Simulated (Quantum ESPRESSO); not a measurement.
# Band structure of TlTe

A single layer of TlTe with a hexagonal cell, 5.7 Å from its lowest to its highest nuclei, a = 4.544 Å in the plane. The bands below were computed with PBE in Quantum ESPRESSO (a plane-wave cutoff of 925 eV). Dots are the computed points. Zero is the top of the valence band.

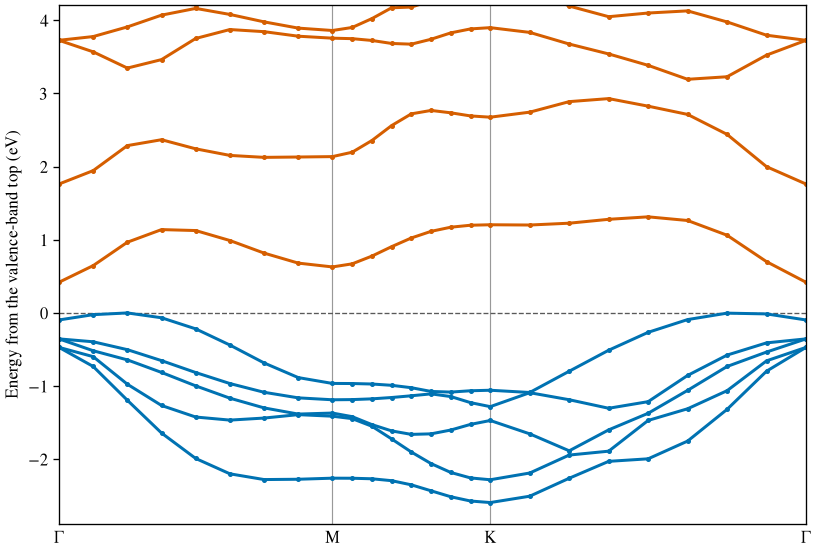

**Where on the path is the highest filled state?** Between Γ and M (about 25 % of the way from Γ). Another maximum, between Γ and K (about 25 % of the way from Γ), lies only 3 meV lower.

**Where does the lowest empty state lie?** At Γ.

**Is the gap on this path direct, and how large is it?** Indirect, 0.42 eV; the smallest vertical gap is 0.52 eV.

Spin–orbit coupling is left out.

Wall times in the study that this comes from, which may hold more runs than are used here (Quantum ESPRESSO's pw.x, PBE, TlTe, 4 atoms, cutoff 68 Ry), all on 4 MPI ranks of Arm Neoverse V2, shared host:

| run | k-mesh | wall time |
| --- | --- | --- |
| SCF | 9×9×1 | 39 s |
| bands at fixed density | – | 21 s |

Each time is that of one step. Some steps read the files of earlier runs, which need not all be listed here.

[This study's Quantum ESPRESSO runs used version 7.5.]
